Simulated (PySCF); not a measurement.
**H2O (water): density, localisation and related maps**

```xyz
3

O     0.0101    0.3893   -0.0050
H    -0.7504   -0.1933    0.0790
H     0.7632   -0.2011   -0.0990
```

Geometry: PBE0-D3(BJ)/ma-def2-SVP.

Method: PySCF, DFT single point, gas phase, functional PBE0.

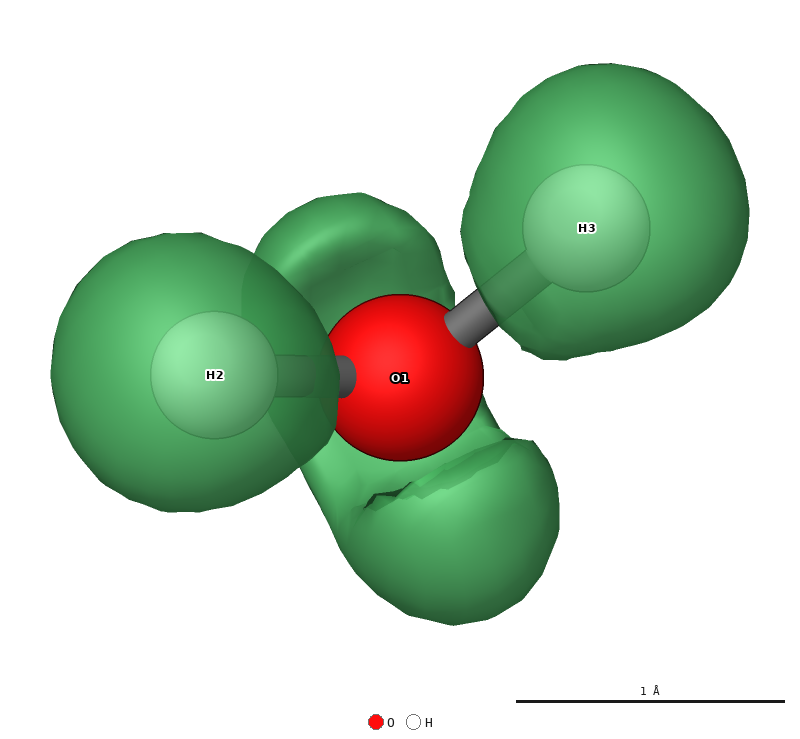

Figure 1. Isosurface of the electron localisation function at 0.85 (green), seen at an oblique angle. Only the valence region is drawn (cores and ρ < 0.01 e/Å³ removed).

> Identify the bonds, lone pairs and shells in this picture.

The ELF exceeds this value in two regions around hydrogen nuclei and one lobe on O, pointing away from the bonds (lone pairs, which may merge into one lobe).


O–H (0.96 Å): the ELF climbs to about 1 towards the hydrogen, as it does in any bond to H (a covalent bond by its length).

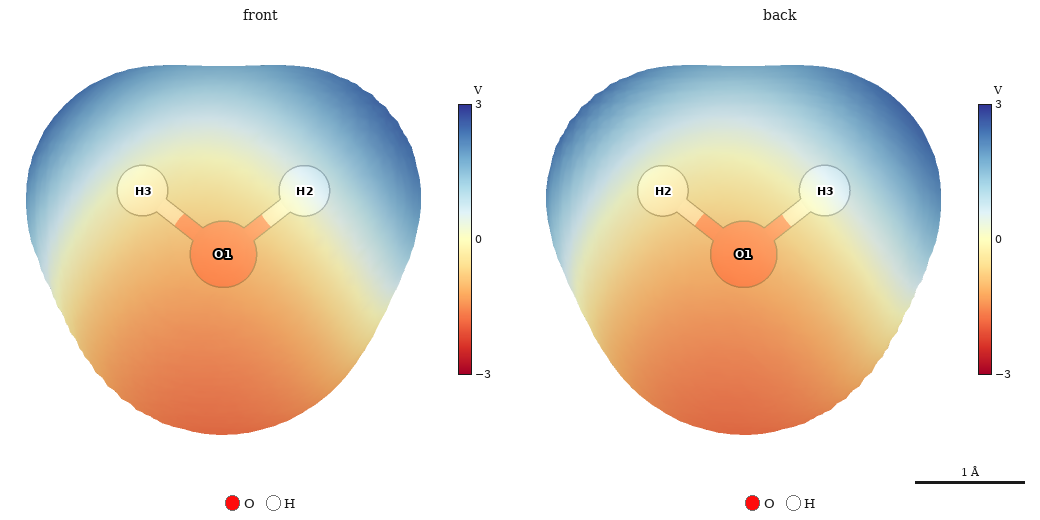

Figure 2. The molecular electrostatic potential painted on the density surface at 0.002 e/bohr³, seen from the front and from behind; red is negative and blue positive.

> Describe the electrostatic potential map.

The most negative region (about −1.8 V) lies over O1, the most positive (about +2.5 V) over H2 and H3. O1 is a likely acceptor of a hydrogen bond.

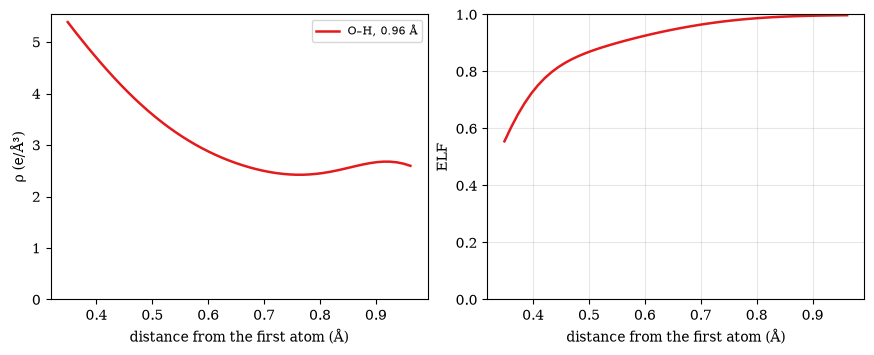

Figure 3. Electron density and ELF along straight lines between neighbouring atoms. The curves leave out the atomic cores.

> What kind of bonding do the profiles show?

O–H (0.96 Å): ρ at the midpoint is about 3.8 e/Å³; the ELF climbs to about 1 towards the hydrogen: an ordinary covalent bond to hydrogen.

The PySCF run behind this (3 atoms in its input) took 0.58 s (wall time) on one thread of Intel Xeon Platinum 8488C, with a peak memory of 0.33 GiB. The host was shared, so the time is rough.
